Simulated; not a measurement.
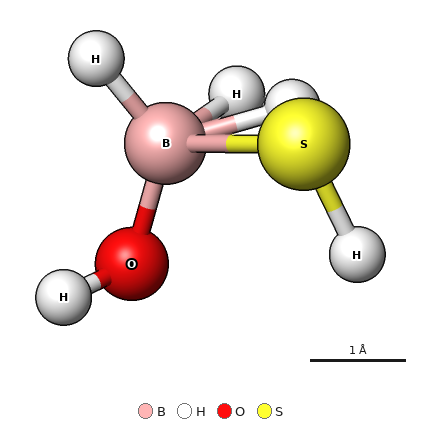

*The input geometry (ball-and-stick view, seen at a tilt).*

Bond lengths as drawn: B–H 1.20 to 1.39 Å, B–O 1.39 Å, B–S 2.11 Å, H–O 0.97 Å and H–S 1.35 Å.

# BH5SO: molecular dynamics (part 1 of 5)

The run: molecular dynamics of BH5SO. Method and program: RKS r2SCAN-D4/6-31G*.

It belongs to a series of runs on one base structure; here: dynamics from the highest image of the converged band.

**Input file**
```yaml
crystal:
  periodic: [false, false, false]
  atoms:
    - { symbol: B, position_ang: [-0.203023, 0.103894, 0.250841] }
    - { symbol: H, position_ang: [-0.105557, -0.047638, 1.555921] }
    - { symbol: H, position_ang: [0.856388, -0.265173, -0.17284] }
    - { symbol: O, position_ang: [-1.464431, -0.353079, -0.101615] }
    - { symbol: H, position_ang: [-1.522724, -0.469799, -1.059765] }
    - { symbol: S, position_ang: [-0.020891, 2.208049, 0.201085] }
    - { symbol: H, position_ang: [-1.324678, 2.433489, 0.472648] }
    - { symbol: H, position_ang: [-0.100687, 0.954558, 1.348027] }
basis:
  gaussian: { orbitals: "6-31G*" }
hamiltonian:
  xc: r2scan
  dispersion: d4
md:
  timestep: 0.5
  n_steps: 188
  ensemble: nve
  temperature: 100.0
  initial_velocities: maxwell_boltzmann
  seed: 4422
```

Run as:
```bash
dft run input.yaml --threads 1 --pin off --max-ram 2048MiB --backend cpu --events-out ev --progress --plain --runs-dir out
```

**Output**
```
Engine: dft, aarch64-unknown-linux-gnu
Functional definition: r2SCAN
  parameter k0 = 0.174
  parameter k1 = 0.065
  parameter a1 = 4.9479
  exchange = r2scan_x(k0 = k0, k1 = k1, a1 = a1)
  correlation = r2scan_c
722 factors; their error is unknown
mean field evaluation 1: about -13632.7910 eV, gradient 4.6e1 eV
mean field evaluation 2: about -13622.3023 eV, gradient 8.6e1 eV
mean field evaluation 4: about -13636.6522 eV, gradient 3.6e0 eV
mean field evaluation 8: about -13636.6538 eV, gradient 1.9e-1 eV
mean field evaluation 16: about -13636.6539 eV, gradient 9.8e-6 eV
mean field -13636.65385120 eV, -501.1377857755 hartree, gradient 9.8e-6 eV, S^2 0.000000; 0 other end points of the search recorded, 0 dependent functions left out
the calculation of the forces begins
reference -13636.65385763 eV, -501.1377860120 hartree; 17, 17 occupied and 42, 42 virtual orbitals, 722 factors
md step     0: t =     0.00 fs  T =   100.0 K  F+E_penalty+E_count = -13636.68151619 eV  E_kin = 0.077556 eV  conserved = -13636.60396019 eV  (27 SCF iters)
these checks for a lower state are left out or cut short: starts, cluster_reference, orbital_swaps, neighbouring_geometries, increment
722 factors; their error is unknown
mean field -13636.65236295 eV, -501.1377310834 hartree, gradient 2.4e-5 eV, S^2 0.000000; 0 other end points of the search recorded, 0 dependent functions left out
the calculation of the forces begins
reference -13636.65236939 eV, -501.1377313200 hartree; 17, 17 occupied and 42, 42 virtual orbitals, 722 factors
md step     1: t =     0.50 fs  T =    98.1 K  F+E_penalty+E_count = -13636.68002451 eV  E_kin = 0.076084 eV  conserved = -13636.60394054 eV  (30 SCF iters)
[... from here on the SCF iterations and repeated set-up lines of each step are left out, up to the last step ...]
md step     2: t =     1.00 fs  T =    92.8 K  F+E_penalty+E_count = -13636.67587273 eV  E_kin = 0.071990 eV  conserved = -13636.60388244 eV  (30 SCF iters)
md step     3: t =     1.50 fs  T =    85.3 K  F+E_penalty+E_count = -13636.66997859 eV  E_kin = 0.066179 eV  conserved = -13636.60379954 eV  (30 SCF iters)
md step     4: t =     2.00 fs  T =    77.3 K  F+E_penalty+E_count = -13636.66364513 eV  E_kin = 0.059932 eV  conserved = -13636.60371334 eV  (30 SCF iters)
md step     5: t =     2.50 fs  T =    70.4 K  F+E_penalty+E_count = -13636.65822165 eV  E_kin = 0.054574 eV  conserved = -13636.60364767 eV  (29 SCF iters)
md step     6: t =     3.00 fs  T =    65.9 K  F+E_penalty+E_count = -13636.65473482 eV  E_kin = 0.051114 eV  conserved = -13636.60362046 eV  (28 SCF iters)
md step     7: t =     3.50 fs  T =    64.4 K  F+E_penalty+E_count = -13636.65361190 eV  E_kin = 0.049975 eV  conserved = -13636.60363722 eV  (30 SCF iters)
md step     8: t =     4.00 fs  T =    65.6 K  F+E_penalty+E_count = -13636.65459326 eV  E_kin = 0.050904 eV  conserved = -13636.60368969 eV  (30 SCF iters)
md step     9: t =     4.50 fs  T =    68.5 K  F+E_penalty+E_count = -13636.65685964 eV  E_kin = 0.053100 eV  conserved = -13636.60375925 eV  (30 SCF iters)
md step    10: t =     5.00 fs  T =    71.6 K  F+E_penalty+E_count = -13636.65931899 eV  E_kin = 0.055495 eV  conserved = -13636.60382406 eV  (29 SCF iters)
md step    11: t =     5.50 fs  T =    73.6 K  F+E_penalty+E_count = -13636.66094463 eV  E_kin = 0.057078 eV  conserved = -13636.60386653 eV  (29 SCF iters)
md step    12: t =     6.00 fs  T =    73.7 K  F+E_penalty+E_count = -13636.66105551 eV  E_kin = 0.057179 eV  conserved = -13636.60387693 eV  (30 SCF iters)
md step    13: t =     6.50 fs  T =    71.7 K  F+E_penalty+E_count = -13636.65947306 eV  E_kin = 0.055619 eV  conserved = -13636.60385422 eV  (29 SCF iters)
md step    14: t =     7.00 fs  T =    68.0 K  F+E_penalty+E_count = -13636.65654056 eV  E_kin = 0.052735 eV  conserved = -13636.60380515 eV  (30 SCF iters)
md step    15: t =     7.50 fs  T =    63.5 K  F+E_penalty+E_count = -13636.65302607 eV  E_kin = 0.049286 eV  conserved = -13636.60374035 eV  (30 SCF iters)
md step    16: t =     8.00 fs  T =    59.7 K  F+E_penalty+E_count = -13636.64995273 eV  E_kin = 0.046280 eV  conserved = -13636.60367307 eV  (30 SCF iters)
md step    17: t =     8.50 fs  T =    57.7 K  F+E_penalty+E_count = -13636.64838956 eV  E_kin = 0.044773 eV  conserved = -13636.60361636 eV  (30 SCF iters)
md step    18: t =     9.00 fs  T =    58.9 K  F+E_penalty+E_count = -13636.64924012 eV  E_kin = 0.045658 eV  conserved = -13636.60358174 eV  (28 SCF iters)
md step    19: t =     9.50 fs  T =    63.8 K  F+E_penalty+E_count = -13636.65305941 eV  E_kin = 0.049483 eV  conserved = -13636.60357652 eV  (28 SCF iters)
md step    20: t =    10.00 fs  T =    72.6 K  F+E_penalty+E_count = -13636.65993618 eV  E_kin = 0.056333 eV  conserved = -13636.60360295 eV  (29 SCF iters)
md step    21: t =    10.50 fs  T =    84.9 K  F+E_penalty+E_count = -13636.66946640 eV  E_kin = 0.065811 eV  conserved = -13636.60365547 eV  (29 SCF iters)
md step    22: t =    11.00 fs  T =    99.4 K  F+E_penalty+E_count = -13636.68083959 eV  E_kin = 0.077117 eV  conserved = -13636.60372248 eV  (29 SCF iters)
md step    23: t =    11.50 fs  T =   115.1 K  F+E_penalty+E_count = -13636.69302545 eV  E_kin = 0.089238 eV  conserved = -13636.60378766 eV  (29 SCF iters)
md step    24: t =    12.00 fs  T =   130.5 K  F+E_penalty+E_count = -13636.70503146 eV  E_kin = 0.101197 eV  conserved = -13636.60383407 eV  (28 SCF iters)
md step    25: t =    12.50 fs  T =   144.8 K  F+E_penalty+E_count = -13636.71617273 eV  E_kin = 0.112326 eV  conserved = -13636.60384694 eV  (29 SCF iters)
md step    26: t =    13.00 fs  T =   157.9 K  F+E_penalty+E_count = -13636.72629152 eV  E_kin = 0.122471 eV  conserved = -13636.60382011 eV  (29 SCF iters)
md step    27: t =    13.50 fs  T =   170.3 K  F+E_penalty+E_count = -13636.73585206 eV  E_kin = 0.132094 eV  conserved = -13636.60375796 eV  (29 SCF iters)
md step    28: t =    14.00 fs  T =   183.3 K  F+E_penalty+E_count = -13636.74586806 eV  E_kin = 0.142192 eV  conserved = -13636.60367576 eV  (28 SCF iters)
md step    29: t =    14.50 fs  T =   198.6 K  F+E_penalty+E_count = -13636.75765835 eV  E_kin = 0.154062 eV  conserved = -13636.60359669 eV  (29 SCF iters)
md step    30: t =    15.00 fs  T =   217.8 K  F+E_penalty+E_count = -13636.77248539 eV  E_kin = 0.168941 eV  conserved = -13636.60354404 eV  (28 SCF iters)
md step    31: t =    15.50 fs  T =   242.0 K  F+E_penalty+E_count = -13636.79119088 eV  E_kin = 0.187658 eV  conserved = -13636.60353336 eV  (28 SCF iters)
md step    32: t =    16.00 fs  T =   271.3 K  F+E_penalty+E_count = -13636.81395588 eV  E_kin = 0.210389 eV  conserved = -13636.60356663 eV  (29 SCF iters)
md step    33: t =    16.50 fs  T =   305.1 K  F+E_penalty+E_count = -13636.84026532 eV  E_kin = 0.236630 eV  conserved = -13636.60363564 eV  (28 SCF iters)
md step    34: t =    17.00 fs  T =   342.1 K  F+E_penalty+E_count = -13636.86904987 eV  E_kin = 0.265328 eV  conserved = -13636.60372235 eV  (29 SCF iters)
md step    35: t =    17.50 fs  T =   380.6 K  F+E_penalty+E_count = -13636.89899765 eV  E_kin = 0.295206 eV  conserved = -13636.60379187 eV  (29 SCF iters)
md step    36: t =    18.00 fs  T =   419.3 K  F+E_penalty+E_count = -13636.92900264 eV  E_kin = 0.325171 eV  conserved = -13636.60383147 eV  (28 SCF iters)
md step    37: t =    18.50 fs  T =   457.2 K  F+E_penalty+E_count = -13636.95841389 eV  E_kin = 0.354574 eV  conserved = -13636.60383940 eV  (28 SCF iters)
md step    38: t =    19.00 fs  T =   494.2 K  F+E_penalty+E_count = -13636.98709302 eV  E_kin = 0.383275 eV  conserved = -13636.60381787 eV  (28 SCF iters)
md step    39: t =    19.50 fs  T =   530.7 K  F+E_penalty+E_count = -13637.01537472 eV  E_kin = 0.411599 eV  conserved = -13636.60377619 eV  (28 SCF iters)
md step    40: t =    20.00 fs  T =   567.6 K  F+E_penalty+E_count = -13637.04392893 eV  E_kin = 0.440203 eV  conserved = -13636.60372624 eV  (29 SCF iters)
md step    41: t =    20.50 fs  T =   605.9 K  F+E_penalty+E_count = -13637.07356870 eV  E_kin = 0.469888 eV  conserved = -13636.60368096 eV  (29 SCF iters)
md step    42: t =    21.00 fs  T =   646.5 K  F+E_penalty+E_count = -13637.10504664 eV  E_kin = 0.501396 eV  conserved = -13636.60365062 eV  (28 SCF iters)
md step    43: t =    21.50 fs  T =   690.1 K  F+E_penalty+E_count = -13637.13888527 eV  E_kin = 0.535243 eV  conserved = -13636.60364271 eV  (28 SCF iters)
md step    44: t =    22.00 fs  T =   737.0 K  F+E_penalty+E_count = -13637.17525978 eV  E_kin = 0.571599 eV  conserved = -13636.60366051 eV  (28 SCF iters)
md step    45: t =    22.50 fs  T =   786.8 K  F+E_penalty+E_count = -13637.21394430 eV  E_kin = 0.610241 eV  conserved = -13636.60370303 eV  (29 SCF iters)
md step    46: t =    23.00 fs  T =   838.8 K  F+E_penalty+E_count = -13637.25432571 eV  E_kin = 0.650561 eV  conserved = -13636.60376485 eV  (28 SCF iters)
md step    47: t =    23.50 fs  T =   891.8 K  F+E_penalty+E_count = -13637.29548912 eV  E_kin = 0.691652 eV  conserved = -13636.60383714 eV  (28 SCF iters, 3 dispersion substeps)
md step    48: t =    24.00 fs  T =   944.4 K  F+E_penalty+E_count = -13637.33636288 eV  E_kin = 0.732456 eV  conserved = -13636.60390734 eV  (28 SCF iters, 3 dispersion substeps)
md step    49: t =    24.50 fs  T =   995.4 K  F+E_penalty+E_count = -13637.37591959 eV  E_kin = 0.771959 eV  conserved = -13636.60396065 eV  (28 SCF iters, 3 dispersion substeps)
md step    50: t =    25.00 fs  T =  1043.7 K  F+E_penalty+E_count = -13637.41341993 eV  E_kin = 0.809439 eV  conserved = -13636.60398113 eV  (28 SCF iters, 3 dispersion substeps)
md step    51: t =    25.50 fs  T =  1089.1 K  F+E_penalty+E_count = -13637.44865192 eV  E_kin = 0.844691 eV  conserved = -13636.60396112 eV  (28 SCF iters, 3 dispersion substeps)
md step    52: t =    26.00 fs  T =  1132.3 K  F+E_penalty+E_count = -13637.48205552 eV  E_kin = 0.878152 eV  conserved = -13636.60390373 eV  (28 SCF iters, 3 dispersion substeps)
md step    53: t =    26.50 fs  T =  1174.4 K  F+E_penalty+E_count = -13637.51466284 eV  E_kin = 0.910836 eV  conserved = -13636.60382662 eV  (28 SCF iters, 3 dispersion substeps)
md step    54: t =    27.00 fs  T =  1217.3 K  F+E_penalty+E_count = -13637.54781696 eV  E_kin = 0.944059 eV  conserved = -13636.60375780 eV  (27 SCF iters, 3 dispersion substeps)
md step    55: t =    27.50 fs  T =  1262.3 K  F+E_penalty+E_count = -13637.58273868 eV  E_kin = 0.979015 eV  conserved = -13636.60372394 eV  (29 SCF iters, 3 dispersion substeps)
md step    56: t =    28.00 fs  T =  1310.5 K  F+E_penalty+E_count = -13637.62011457 eV  E_kin = 1.016377 eV  conserved = -13636.60373784 eV  (28 SCF iters, 3 dispersion substeps)
md step    57: t =    28.50 fs  T =  1361.7 K  F+E_penalty+E_count = -13637.65986808 eV  E_kin = 1.056068 eV  conserved = -13636.60379966 eV  (28 SCF iters, 3 dispersion substeps)
md step    58: t =    29.00 fs  T =  1414.8 K  F+E_penalty+E_count = -13637.70117457 eV  E_kin = 1.097288 eV  conserved = -13636.60388698 eV  (26 SCF iters, 3 dispersion substeps)
md step    59: t =    29.50 fs  T =  1468.3 K  F+E_penalty+E_count = -13637.74275358 eV  E_kin = 1.138774 eV  conserved = -13636.60397968 eV  (29 SCF iters, 3 dispersion substeps)
md step    60: t =    30.00 fs  T =  1520.4 K  F+E_penalty+E_count = -13637.78322234 eV  E_kin = 1.179169 eV  conserved = -13636.60405343 eV  (28 SCF iters, 3 dispersion substeps)
md step    61: t =    30.50 fs  T =  1569.7 K  F+E_penalty+E_count = -13637.82146067 eV  E_kin = 1.217364 eV  conserved = -13636.60409651 eV  (28 SCF iters, 3 dispersion substeps)
md step    62: t =    31.00 fs  T =  1615.2 K  F+E_penalty+E_count = -13637.85680135 eV  E_kin = 1.252698 eV  conserved = -13636.60410312 eV  (28 SCF iters, 3 dispersion substeps)
md step    63: t =    31.50 fs  T =  1656.9 K  F+E_penalty+E_count = -13637.88909682 eV  E_kin = 1.285006 eV  conserved = -13636.60409116 eV  (28 SCF iters, 3 dispersion substeps)
md step    64: t =    32.00 fs  T =  1695.0 K  F+E_penalty+E_count = -13637.91859605 eV  E_kin = 1.314545 eV  conserved = -13636.60405092 eV  (28 SCF iters, 3 dispersion substeps)
md step    65: t =    32.50 fs  T =  1730.3 K  F+E_penalty+E_count = -13637.94592192 eV  E_kin = 1.341919 eV  conserved = -13636.60400289 eV  (28 SCF iters, 3 dispersion substeps)
md step    66: t =    33.00 fs  T =  1763.8 K  F+E_penalty+E_count = -13637.97185077 eV  E_kin = 1.367896 eV  conserved = -13636.60395506 eV  (28 SCF iters, 3 dispersion substeps)
md step    67: t =    33.50 fs  T =  1796.5 K  F+E_penalty+E_count = -13637.99722127 eV  E_kin = 1.393313 eV  conserved = -13636.60390859 eV  (27 SCF iters, 3 dispersion substeps)
md step    68: t =    34.00 fs  T =  1829.5 K  F+E_penalty+E_count = -13638.02278729 eV  E_kin = 1.418893 eV  conserved = -13636.60389442 eV  (27 SCF iters, 3 dispersion substeps)
md step    69: t =    34.50 fs  T =  1863.2 K  F+E_penalty+E_count = -13638.04891144 eV  E_kin = 1.445014 eV  conserved = -13636.60389719 eV  (28 SCF iters, 3 dispersion substeps)
md step    70: t =    35.00 fs  T =  1897.5 K  F+E_penalty+E_count = -13638.07554076 eV  E_kin = 1.471592 eV  conserved = -13636.60394860 eV  (29 SCF iters, 3 dispersion substeps)
md step    71: t =    35.50 fs  T =  1931.4 K  F+E_penalty+E_count = -13638.10195592 eV  E_kin = 1.497919 eV  conserved = -13636.60403652 eV  (28 SCF iters, 3 dispersion substeps)
md step    72: t =    36.00 fs  T =  1963.5 K  F+E_penalty+E_count = -13638.12694912 eV  E_kin = 1.522824 eV  conserved = -13636.60412492 eV  (27 SCF iters, 3 dispersion substeps)
md step    73: t =    36.50 fs  T =  1992.0 K  F+E_penalty+E_count = -13638.14914588 eV  E_kin = 1.544929 eV  conserved = -13636.60421689 eV  (27 SCF iters, 3 dispersion substeps)
md step    74: t =    37.00 fs  T =  2015.2 K  F+E_penalty+E_count = -13638.16720082 eV  E_kin = 1.562924 eV  conserved = -13636.60427654 eV  (27 SCF iters, 3 dispersion substeps)
md step    75: t =    37.50 fs  T =  2032.0 K  F+E_penalty+E_count = -13638.18022504 eV  E_kin = 1.575936 eV  conserved = -13636.60428951 eV  (28 SCF iters, 3 dispersion substeps)
md step    76: t =    38.00 fs  T =  2042.1 K  F+E_penalty+E_count = -13638.18799863 eV  E_kin = 1.583735 eV  conserved = -13636.60426404 eV  (28 SCF iters, 3 dispersion substeps)
md step    77: t =    38.50 fs  T =  2045.9 K  F+E_penalty+E_count = -13638.19093289 eV  E_kin = 1.586728 eV  conserved = -13636.60420538 eV  (26 SCF iters, 3 dispersion substeps)
md step    78: t =    39.00 fs  T =  2044.7 K  F+E_penalty+E_count = -13638.18993531 eV  E_kin = 1.585810 eV  conserved = -13636.60412575 eV  (28 SCF iters, 3 dispersion substeps)
md step    79: t =    39.50 fs  T =  2040.0 K  F+E_penalty+E_count = -13638.18616016 eV  E_kin = 1.582104 eV  conserved = -13636.60405611 eV  (28 SCF iters, 3 dispersion substeps)
md step    80: t =    40.00 fs  T =  2032.9 K  F+E_penalty+E_count = -13638.18065649 eV  E_kin = 1.576650 eV  conserved = -13636.60400656 eV  (27 SCF iters, 3 dispersion substeps)
md step    81: t =    40.50 fs  T =  2024.5 K  F+E_penalty+E_count = -13638.17413824 eV  E_kin = 1.570152 eV  conserved = -13636.60398600 eV  (27 SCF iters, 3 dispersion substeps)
md step    82: t =    41.00 fs  T =  2015.2 K  F+E_penalty+E_count = -13638.16687421 eV  E_kin = 1.562885 eV  conserved = -13636.60398905 eV  (27 SCF iters, 3 dispersion substeps)
md step    83: t =    41.50 fs  T =  2004.6 K  F+E_penalty+E_count = -13638.15871830 eV  E_kin = 1.554703 eV  conserved = -13636.60401490 eV  (27 SCF iters, 3 dispersion substeps)
md step    84: t =    42.00 fs  T =  1992.3 K  F+E_penalty+E_count = -13638.14919465 eV  E_kin = 1.545146 eV  conserved = -13636.60404858 eV  (28 SCF iters, 3 dispersion substeps)
md step    85: t =    42.50 fs  T =  1977.4 K  F+E_penalty+E_count = -13638.13769509 eV  E_kin = 1.533614 eV  conserved = -13636.60408152 eV  (28 SCF iters, 3 dispersion substeps)
md step    86: t =    43.00 fs  T =  1959.3 K  F+E_penalty+E_count = -13638.12365586 eV  E_kin = 1.519560 eV  conserved = -13636.60409594 eV  (28 SCF iters, 3 dispersion substeps)
md step    87: t =    43.50 fs  T =  1937.6 K  F+E_penalty+E_count = -13638.10677655 eV  E_kin = 1.502689 eV  conserved = -13636.60408721 eV  (29 SCF iters, 3 dispersion substeps)
md step    88: t =    44.00 fs  T =  1912.3 K  F+E_penalty+E_count = -13638.08714352 eV  E_kin = 1.483095 eV  conserved = -13636.60404856 eV  (29 SCF iters, 3 dispersion substeps)
md step    89: t =    44.50 fs  T =  1884.2 K  F+E_penalty+E_count = -13638.06529640 eV  E_kin = 1.461311 eV  conserved = -13636.60398557 eV  (29 SCF iters, 3 dispersion substeps)
md step    90: t =    45.00 fs  T =  1854.5 K  F+E_penalty+E_count = -13638.04219500 eV  E_kin = 1.438293 eV  conserved = -13636.60390234 eV  (29 SCF iters, 3 dispersion substeps)
md step    91: t =    45.50 fs  T =  1824.8 K  F+E_penalty+E_count = -13638.01908519 eV  E_kin = 1.415268 eV  conserved = -13636.60381693 eV  (28 SCF iters, 3 dispersion substeps)
md step    92: t =    46.00 fs  T =  1796.7 K  F+E_penalty+E_count = -13637.99722967 eV  E_kin = 1.393478 eV  conserved = -13636.60375202 eV  (29 SCF iters, 3 dispersion substeps)
md step    93: t =    46.50 fs  T =  1771.4 K  F+E_penalty+E_count = -13637.97758294 eV  E_kin = 1.373861 eV  conserved = -13636.60372214 eV  (29 SCF iters, 3 dispersion substeps)
md step    94: t =    47.00 fs  T =  1749.5 K  F+E_penalty+E_count = -13637.96053912 eV  E_kin = 1.356805 eV  conserved = -13636.60373424 eV  (30 SCF iters, 3 dispersion substeps)
md step    95: t =    47.50 fs  T =  1730.4 K  F+E_penalty+E_count = -13637.94582268 eV  E_kin = 1.342038 eV  conserved = -13636.60378439 eV  (28 SCF iters, 3 dispersion substeps)
md step    96: t =    48.00 fs  T =  1713.2 K  F+E_penalty+E_count = -13637.93256519 eV  E_kin = 1.328707 eV  conserved = -13636.60385804 eV  (26 SCF iters, 3 dispersion substeps)
md step    97: t =    48.50 fs  T =  1696.3 K  F+E_penalty+E_count = -13637.91953683 eV  E_kin = 1.315601 eV  conserved = -13636.60393607 eV  (29 SCF iters, 3 dispersion substeps)
md step    98: t =    49.00 fs  T =  1678.1 K  F+E_penalty+E_count = -13637.90545587 eV  E_kin = 1.301458 eV  conserved = -13636.60399742 eV  (28 SCF iters, 3 dispersion substeps)
md step    99: t =    49.50 fs  T =  1657.2 K  F+E_penalty+E_count = -13637.88931097 eV  E_kin = 1.285284 eV  conserved = -13636.60402678 eV  (29 SCF iters, 3 dispersion substeps)
md step   100: t =    50.00 fs  T =  1633.1 K  F+E_penalty+E_count = -13637.87061207 eV  E_kin = 1.266599 eV  conserved = -13636.60401335 eV  (28 SCF iters, 3 dispersion substeps)
md step   101: t =    50.50 fs  T =  1606.1 K  F+E_penalty+E_count = -13637.84954476 eV  E_kin = 1.245589 eV  conserved = -13636.60395615 eV  (28 SCF iters, 3 dispersion substeps)
md step   102: t =    51.00 fs  T =  1577.1 K  F+E_penalty+E_count = -13637.82698552 eV  E_kin = 1.223121 eV  conserved = -13636.60386409 eV  (28 SCF iters, 3 dispersion substeps)
md step   103: t =    51.50 fs  T =  1548.0 K  F+E_penalty+E_count = -13637.80435980 eV  E_kin = 1.200605 eV  conserved = -13636.60375502 eV  (28 SCF iters, 3 dispersion substeps)
md step   104: t =    52.00 fs  T =  1521.1 K  F+E_penalty+E_count = -13637.78335222 eV  E_kin = 1.179698 eV  conserved = -13636.60365466 eV  (28 SCF iters, 3 dispersion substeps)
md step   105: t =    52.50 fs  T =  1498.2 K  F+E_penalty+E_count = -13637.76551245 eV  E_kin = 1.161924 eV  conserved = -13636.60358819 eV  (28 SCF iters, 3 dispersion substeps)
md step   106: t =    53.00 fs  T =  1480.6 K  F+E_penalty+E_count = -13637.75186457 eV  E_kin = 1.148292 eV  conserved = -13636.60357286 eV  (28 SCF iters, 3 dispersion substeps)
md step   107: t =    53.50 fs  T =  1468.7 K  F+E_penalty+E_count = -13637.74264334 eV  E_kin = 1.139032 eV  conserved = -13636.60361121 eV  (28 SCF iters, 3 dispersion substeps)
```

Run time: the r2SCAN-D4/6-31G* dynamics run behind this (8 atoms in its input) took 8.3 min of wall time on one thread of Arm Neoverse V1, with a peak memory of 0.11 GiB. The host was shared with other jobs. The program was a development build.
